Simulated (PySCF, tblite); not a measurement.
# C3H8Br2OSi2: geometry, infrared bands and NMR shifts

What infrared bands and NMR shifts should C3H8Br2OSi2 (`Br[Si]1(Br)CC[SiH2]OC1`) show?

The runs use tblite 0.8.0 and PySCF 2.14.0, with density-fitted response routines of our own; the level of theory stands in each step. All values are computed, except where a source is named. Atoms are numbered from 0 throughout.

## Step 1: The starting structure

16 atoms, charge 0, multiplicity 1; geometry from: force field or distance geometry start.

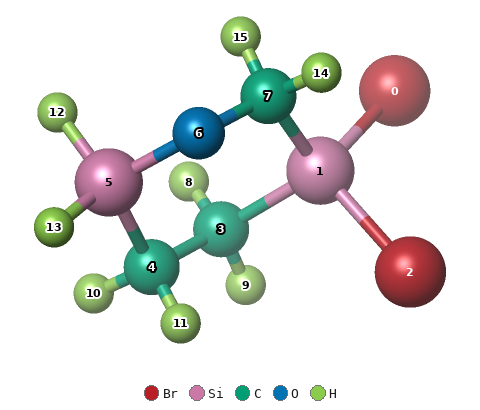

As it starts; bromine red, silicon pink, carbon teal, oxygen blue, hydrogen green, atoms numbered; sticks join atoms by distance.

## Step 2: Geometry optimisation with GFN2-xTB

What the job is given:

```
{"job": {"kind": "relax", "xc": "GFN2-xTB", "basis": "xTB"}, "charge": 0, "multiplicity": 1}
Br     3.423600     0.634900    -0.909800
Si     1.614200     0.128800     0.253200
Br     2.178300    -0.706700     2.239400
C      0.548300    -1.129000    -0.688800
C     -0.894700    -1.280300    -0.136600
Si    -1.859100     0.355900     0.032800
O     -0.889400     1.433000     0.891400
C      0.483500     1.643300     0.472000
H      0.514700    -0.820300    -1.728100
H      1.038600    -2.115900    -0.657900
H     -1.462600    -1.946900    -0.806200
H     -0.873600    -1.756100     0.846500
H     -2.082500     0.921600    -1.305700
H     -3.129700     0.135800     0.742600
H      0.931300     2.314000     1.209600
H      0.451600     2.196900    -0.465700
```

Started as:

```console
OMP_NUM_THREADS=1 python probes_run.py task.json out
```

This one command runs all jobs of the session in turn.

Standard output:

```text
step      E/eV     max force
  0    -716.01846    1.535
  1    -716.09646    0.903
  2    -716.14890    0.493
  3    -716.16691    0.456
  4    -716.20133    0.380
  5    -716.21746    0.392
  6    -716.23931    0.282
  7    -716.24824    0.245
  8    -716.25560    0.290
  9    -716.26165    0.222
 10    -716.26758    0.191
 11    -716.27178    0.141
 12    -716.27416    0.133
 13    -716.27580    0.112
 14    -716.27765    0.112
 15    -716.27960    0.105
 16    -716.28127    0.090
 17    -716.28253    0.093
 18    -716.28350    0.085
 19    -716.28439    0.071
 20    -716.28533    0.090
 21    -716.28622    0.086
 22    -716.28697    0.064
 23    -716.28766    0.072
 24    -716.28834    0.080
 25    -716.28897    0.087
 26    -716.28942    0.052
 27    -716.28969    0.038
 28    -716.28990    0.042
 29    -716.29015    0.060
 30    -716.29043    0.053
 31    -716.29068    0.039
 32    -716.29090    0.039
 33    -716.29114    0.052
 34    -716.29145    0.069
 35    -716.29178    0.054
 36    -716.29205    0.033
 37    -716.29226    0.034
 38    -716.29247    0.050
 39    -716.29267    0.048
 40    -716.29281    0.031
 41    -716.29289    0.022
 42    -716.29295    0.019
 43    -716.29302    0.027
 44    -716.29310    0.023
 45    -716.29315    0.018
 46    -716.29318    0.013
 47    -716.29321    0.015
 48    -716.29324    0.016
 49    -716.29327    0.013
 50    -716.29329    0.013
 51    -716.29330    0.010
 52    -716.29332    0.013
 53    -716.29334    0.015
 54    -716.29337    0.012
 55    -716.29339    0.012
 56    -716.29341    0.010
 57    -716.29343    0.012
 58    -716.29345    0.014
 59    -716.29346    0.009
```

Step by step: (not every step is listed)

| step | energy from step 0 (eV) | largest force (eV/Å) |
| --- | --- | --- |
| 0 | 0.0000 | 1.5353 |
| 1 | -0.0780 | 0.9035 |
| 2 | -0.1304 | 0.4930 |
| 3 | -0.1485 | 0.4559 |
| 4 | -0.1829 | 0.3797 |
| 5 | -0.1990 | 0.3924 |
| 6 | -0.2209 | 0.2821 |
| 7 | -0.2298 | 0.2449 |
| 8 | -0.2371 | 0.2902 |
| 12 | -0.2557 | 0.1332 |
| 16 | -0.2628 | 0.0896 |
| 20 | -0.2669 | 0.0897 |
| 24 | -0.2699 | 0.0795 |
| 28 | -0.2714 | 0.0420 |
| 32 | -0.2724 | 0.0391 |
| 36 | -0.2736 | 0.0325 |
| 40 | -0.2744 | 0.0313 |
| 44 | -0.2746 | 0.0230 |
| 48 | -0.2748 | 0.0162 |
| 52 | -0.2749 | 0.0133 |
| 54 | -0.2749 | 0.0124 |
| 55 | -0.2749 | 0.0116 |
| 56 | -0.2749 | 0.0101 |
| 57 | -0.2750 | 0.0122 |
| 58 | -0.2750 | 0.0141 |
| 59 | -0.2750 | 0.0094 |

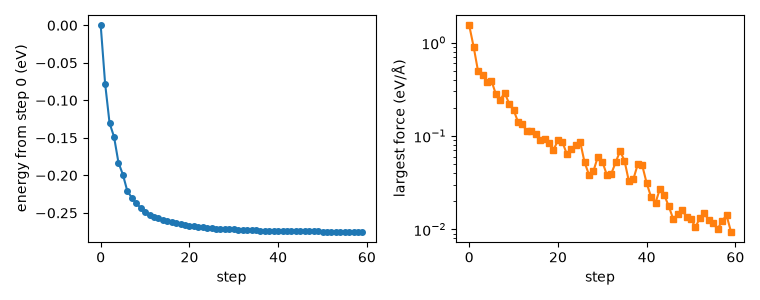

Energy and largest force along the relaxation.

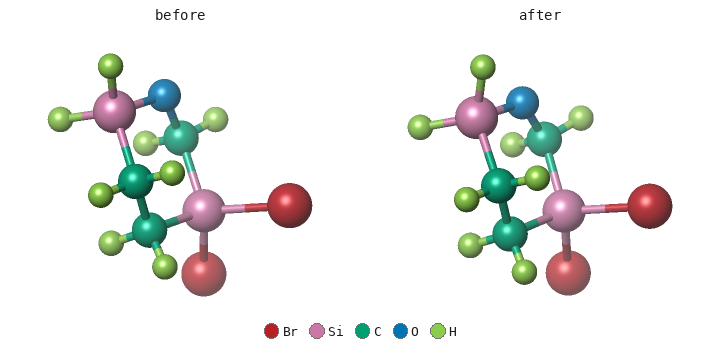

Before and after, at one scale.

Distances of close pairs at the start and the end, largest changes first:

| bond | before (Å) | after (Å) | change (Å) |
| --- | --- | --- | --- |
| Si5–O6 | 1.685 | 1.624 | -0.060 |
| O6–C7 | 1.451 | 1.403 | -0.048 |
| Si5–H13 | 1.472 | 1.449 | -0.023 |
| Br0–Si1 | 2.210 | 2.233 | +0.023 |
| C3–C4 | 1.552 | 1.535 | -0.018 |
| C4–H10 | 1.102 | 1.091 | -0.012 |
| C3–H8 | 1.085 | 1.094 | +0.009 |
| C7–H15 | 1.089 | 1.097 | +0.008 |

The end geometry stands in the next job.

## Step 3: Infrared spectrum with GFN2-xTB

What the job is given:

```
{"job": {"kind": "ir", "xc": "GFN2-xTB", "basis": "xTB"}, "charge": 0, "multiplicity": 1}
Br     3.374858     0.675042    -0.830806
Si     1.500720     0.116891     0.246460
Br     2.079246    -0.712513     2.225487
C      0.513912    -1.164093    -0.735845
C     -0.890454    -1.330405    -0.139320
Si    -1.811144     0.340107    -0.022263
O     -0.863875     1.417608     0.738811
C      0.485185     1.708153     0.486535
H      0.431615    -0.840433    -1.777436
H      1.037577    -2.125576    -0.753052
H     -1.450534    -2.050728    -0.736576
H     -0.802508    -1.769111     0.858521
H     -2.094866     0.777601    -1.393944
H     -2.931337     0.322923     0.896541
H      0.853466     2.300824     1.331002
H      0.560540     2.342655    -0.405525
```

Standard output:

```text
mode    cm-1     km/mol
  1      39.4      1.80
  2      80.3      0.25
  3      83.2      7.95
  4     125.9     21.12
  5     138.3     14.26
  6     176.0      9.80
  7     190.0      4.46
  8     222.2      3.35
  9     316.4      3.51
 10     330.6      1.66
 11     411.2     45.37
 12     474.5     34.37
 13     527.4    168.45
 14     611.0     65.08
 15     661.9      3.88
 16     690.7    151.88
 17     694.8      8.13
 18     741.3     71.01
 19     752.2    182.66
 20     764.4    206.17
 21     787.4    164.40
 22     818.4    114.80
 23     841.9     51.70
 24    1047.6      9.01
 25    1067.0     43.91
 26    1129.7    122.92
 27    1142.8     10.67
 28    1196.9     22.85
 29    1278.7      1.99
 30    1284.3      9.68
 31    1300.0      6.09
 32    1464.5      7.59
 33    1469.7      3.34
 34    1496.5      6.01
 35    2232.0    292.90
 36    2400.4    278.23
 37    2877.1     41.05
 38    2916.5     30.36
 39    2924.9     23.23
 40    2949.1     22.46
 41    2955.2     54.99
 42    2990.4     25.90
```

The strongest bands and the atoms that carry them (share of the mass-weighted mode):

| cm⁻¹ | km/mol | atoms |
| --- | --- | --- |
| 527 | 168.4 | H13 38 %, Si1 15 %, Si5 13 %, H12 11 % |
| 691 | 151.9 | C3 18 %, Si1 16 %, C4 11 %, H8 11 % |
| 752 | 182.7 | H12 49 %, H13 37 % |
| 764 | 206.2 | C3 18 %, Si1 14 %, Si5 12 %, O6 11 % |
| 787 | 164.4 | H14 26 %, C7 21 %, H15 15 %, Si1 12 % |
| 1130 | 122.9 | O6 49 %, C7 36 % |
| 2232 | 292.9 | H12 97 % |
| 2400 | 278.2 | H13 97 % |

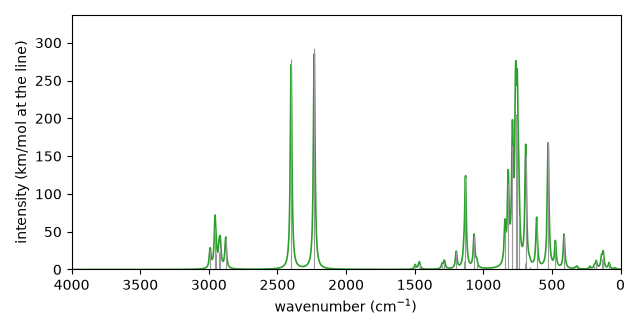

The infrared spectrum from these modes, unscaled. Lines are broadened to a width of 14 cm⁻¹ (Lorentzian).

## Step 4: Shielding tensors: PBE0/pcSseg-1

The job, as its differences from that of step 3:

```diff
@@ -1,2 +1,2 @@
-{"job": {"kind": "ir", "xc": "GFN2-xTB", "basis": "xTB"}, "charge": 0, "multiplicity": 1}
+{"job": {"kind": "nmr", "xc": "PBE0", "basis": "pcSseg-1"}, "charge": 0, "multiplicity": 1}
 Br     3.374858     0.675042    -0.830806
```

With the program's defaults for keys left out, this is: GIAO PBE0/pcSseg-1 NMR shielding, non-relativistic, gas phase.

Standard output:

```text
coarse grid: 67984 points
cycle   1  E = -5920.0191598612  dE = -1.440e+00  |g| = 1.197e+00  |ddm| = 4.006e+00
cycle   2  E = -5919.8726685308  dE =  1.465e-01  |g| = 1.229e+00  |ddm| = 1.797e+00
cycle   3  E = -5920.1148602053  dE = -2.422e-01  |g| = 4.026e-01  |ddm| = 1.505e+00
cycle   4  E = -5920.1421234963  dE = -2.726e-02  |g| = 6.591e-02  |ddm| = 3.142e-01
cycle   5  E = -5920.1427273616  dE = -6.039e-04  |g| = 2.562e-02  |ddm| = 7.435e-02
cycle   6  E = -5920.1428900974  dE = -1.627e-04  |g| = 4.758e-03  |ddm| = 2.715e-02
cycle   7  E = -5920.1428939701  dE = -3.873e-06  |g| = 1.085e-03  |ddm| = 5.096e-03
final grid: 137808 points
cycle   8  E = -5920.1428758890  dE = -3.237e-08  |g| = 1.208e-03  |ddm| = 3.140e-03
cycle   9  E = -5920.1428757285  dE =  1.605e-07  |g| = 1.432e-03  |ddm| = 2.504e-03
cycle  10  E = -5920.1428761965  dE = -4.680e-07  |g| = 1.599e-04  |ddm| = 1.417e-03
cycle  11  E = -5920.1428762011  dE = -4.557e-09  |g| = 1.419e-05  |ddm| = 1.637e-04
cycle  12  E = -5920.1428762011  dE = -4.911e-11  |g| = 6.904e-06  |ddm| = 2.369e-05
converged SCF energy = -5920.1428762011

GIAO shielding tensors (ppm)
atom      isotropic    diamagn.    paramagn.     s11        s22        s33       span
  0 Br    2490.237    3124.389    -634.152   2203.317   2448.562   2818.831    615.515
  1 Si     303.276     875.568    -572.291    272.355    293.611    343.863     71.508
  2 Br    2528.018    3124.834    -596.816   2352.771   2406.536   2824.748    471.977
  3 C      163.849     253.852     -90.004    153.434    162.162    175.951     22.517
  4 C      176.145     254.508     -78.363    165.032    176.635    186.766     21.734
  5 Si     369.859     879.863    -510.004    343.211    353.262    413.105     69.894
  6 O      332.761     395.093     -62.333    264.073    354.237    379.972    115.900
  7 C      119.924     249.317    -129.393     91.723    106.674    161.374     69.650
  8 H       30.014      31.682      -1.668     25.295     29.915     34.831      9.536
  9 H       29.620      29.788      -0.168     25.190     28.655     35.015      9.825
 10 H       30.929      30.426       0.503     25.376     28.007     39.404     14.028
 11 H       30.186      31.927      -1.742     25.152     30.753     34.652      9.500
 12 H       26.628      29.531      -2.902     23.081     24.573     32.231      9.149
 13 H       26.937      29.152      -2.215     23.027     24.536     33.246     10.219
 14 H       27.223      27.789      -0.566     23.195     27.874     30.601      7.406
 15 H       27.397      29.274      -1.876     22.100     28.766     31.326      9.226
```

Wall time 2.2 min (1 thread of Arm Neoverse N1, shared host); peak memory 1.2 GiB.

The references, computed at this level on geometries of the same kind, shield at (ppm): ¹H TMS 31.72, ¹³C TMS 186.9, ²⁹Si TMS 349.2, ¹⁷O H2O 336.1, ⁷⁹Br HBr 2622. Their shielding less the atom's gives the shift. The references are single molecules in the gas phase, so shifts against H2O, NH3, PH3, H3PO4 or CFCl3 are not on the usual liquid scales and can be off by tens of ppm. Atoms listed in one row are averaged.

```
   atoms                                                 environment  σ (ppm)  δ (ppm)  δ scaled to CDCl3
      C7                                  sp3 CH2 bonded to O and Si    119.9     67.0               63.5
      C3                                        sp3 CH2 bonded to Si    163.8     23.1               20.6
      C4                                        sp3 CH2 bonded to Si    176.1     10.8                8.6
H12, H13  hydrogen on a silicon bonded to C, O, in a 6-membered ring    26.78     4.93                  –
H14, H15                   hydrogen on an sp3 CH2 bonded to O and Si    27.31     4.41               4.26
  H8, H9                         hydrogen on an sp3 CH2 bonded to Si    29.82     1.90               1.90
H10, H11                         hydrogen on an sp3 CH2 bonded to Si    30.56     1.16               1.20
Br0, Br2                                        bromine bonded to Si     2509      113                  –
     Si1           silicon bonded to 2 C, 2 Br, in a 6-membered ring    303.3     45.9                  –
     Si5           silicon bonded to C, O, 2 H, in a 6-membered ring    369.9    -20.7                  –
      O6                oxygen bonded to C, Si, in a 6-membered ring    332.8      3.3                  –
```

The scaled column applies a straight-line fit of computed shieldings to shifts measured in CDCl3, with any fitted terms for Cl, Br or S neighbours (root-mean-square error 0.16 ppm for H, 1.9 ppm for C).

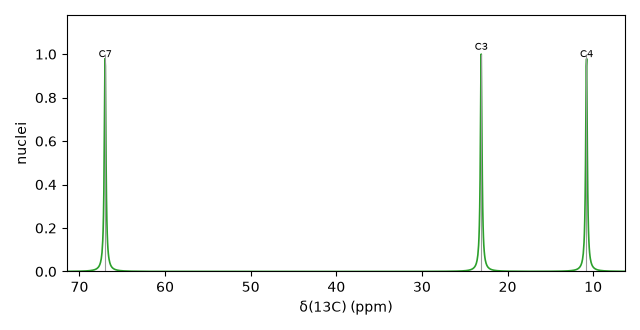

¹³C lines at the computed shifts, without couplings. Lines are broadened to a width of 0.22 ppm (Lorentzian).

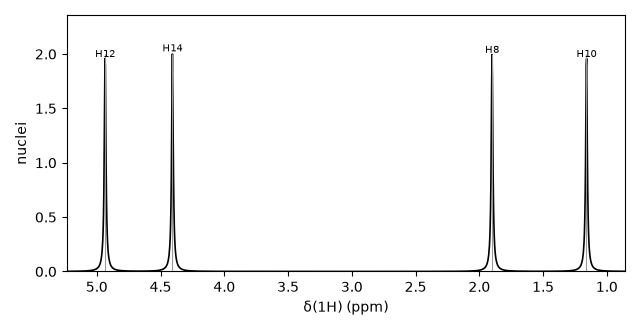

¹H lines at the computed shifts, without couplings. Lines are broadened to a width of 0.02 ppm (Lorentzian).

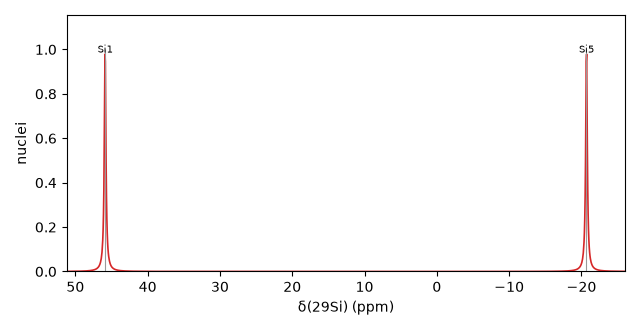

²⁹Si lines at the computed shifts, without couplings. Lines are broadened to a width of 0.27 ppm (Lorentzian).

The run also stored atomic charges by several schemes (e):

| atoms | Mulliken | IAO | Hirshfeld | ESP fit |
| --- | --- | --- | --- | --- |
| Br0, Br2 | -0.36 | -0.25 | -0.10 | -0.07 |
| Si1 | 1.07 | 0.91 | 0.35 | -0.07 |
| C3 | -0.54 | -0.54 | -0.16 | -0.06 |
| C4 | -0.57 | -0.56 | -0.16 | -0.20 |
| Si5 | 0.86 | 1.00 | 0.40 | 0.60 |
| O6 | -0.63 | -0.63 | -0.23 | -0.42 |
| C7 | -0.19 | -0.33 | -0.08 | 0.06 |

IAO charges:

Br0 -0.25; Si1 0.91; Br2 -0.24; C3 -0.54; C4 -0.56; Si5 1.00; O6 -0.63; C7 -0.33; H8 0.16; H9 0.16; H10 0.15; H11 0.15; H12 -0.16; H13 -0.13; H14 0.17; H15 0.15

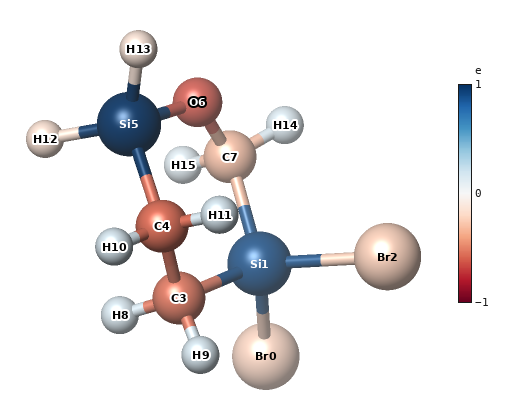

IAO charges, as colours on the atoms.

Mayer bond orders: Br0–Si1 0.92, Si1–Br2 0.96, Si1–C3 0.93, C3–C4 1.03, C4–Si5 0.88, Si5–O6 0.96, O6–C7 0.85, C7–Si1 0.92.

Ring of atoms Si1, C3, C4, Si5, O6, C7: NICS(0) -0.5, NICS(1) -0.7, NICS(1)zz 5.0 ppm (means of both faces).

The fields below are evaluated on a grid from the run's orbitals.

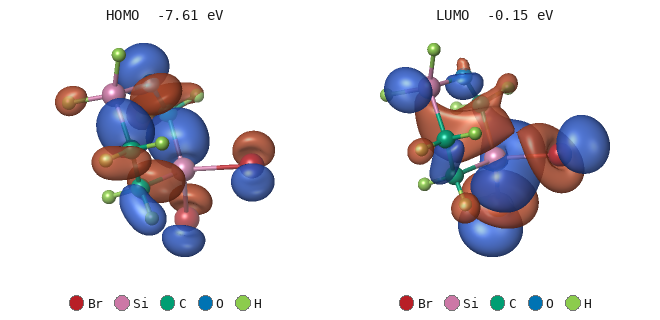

PBE0/pcSseg-1 orbitals near the gap, drawn at the value that encloses 70 % of each; the two colours are the two signs.

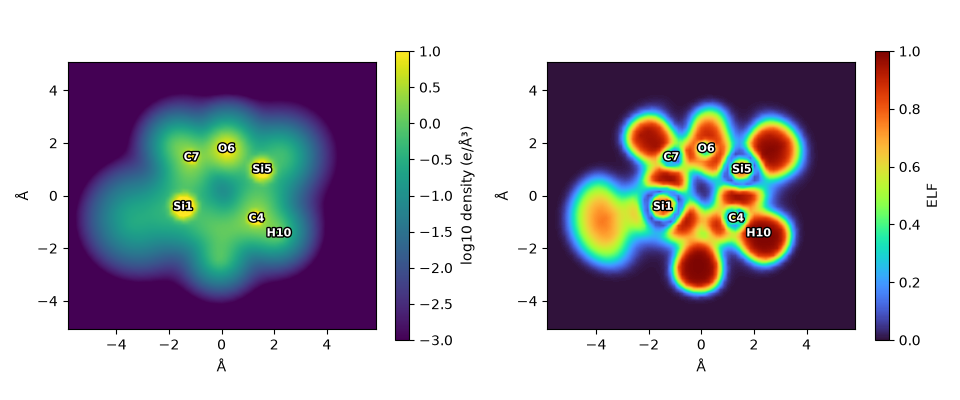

Density (left) and ELF (right) in a plane through or near 6 of the atoms.

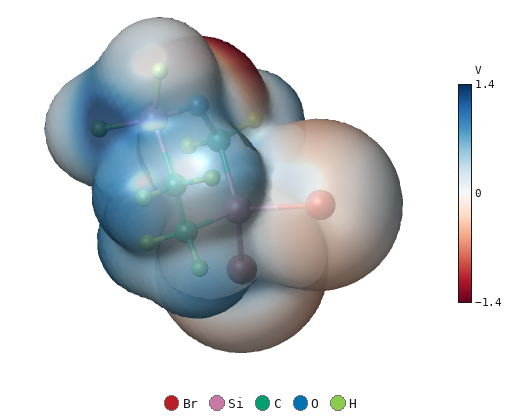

The potential that a unit positive charge feels on the 0.002 e/bohr³ surface, from -1.05 V near O6 to 1.40 V near H12.

## Step 5: Summary of results

| quantity | value |
| --- | --- |
| strongest single infrared mode (GFN2-xTB) | 2232 cm⁻¹, 293 km/mol |
| zero-point energy (GFN2-xTB) | 66.6 kcal/mol |
| ¹³C shifts against TMS (PBE0/pcSseg-1) | 67.0, 23.1, 10.8 ppm |
| ¹H shifts against TMS (PBE0/pcSseg-1, means over atoms taken as alike) | 4.93, 4.41, 1.90, 1.16 ppm |
| ⁷⁹Br shifts against HBr (PBE0/pcSseg-1, means over atoms taken as alike) | 113 ppm |
| ²⁹Si shifts against TMS (PBE0/pcSseg-1) | 45.9, -20.7 ppm |
| ¹⁷O shifts against H2O (PBE0/pcSseg-1) | 3.3 ppm |
| surface potential, least and greatest | -1.05 V and 1.40 V |

Relaxing lowered the energy by 0.275 eV in 59 steps; the close pair that moved most is Si5–O6, from 1.685 to 1.624 Å. No mode is imaginary among the 42: a minimum at this level. The strongest single mode, at 2232 cm⁻¹, moves mainly H12. GFN2-xTB is a fitted tight-binding method: band positions and strengths are rough. Its intensities can rank the bands wrongly. At PBE0/pcSseg-1: Shielding is most anisotropic at Br0, Br2 (span 544 ppm, paramagnetic term -615 ppm). Spin-orbit coupling is left out, which matters for shieldings and couplings at and beside the heavy atoms.
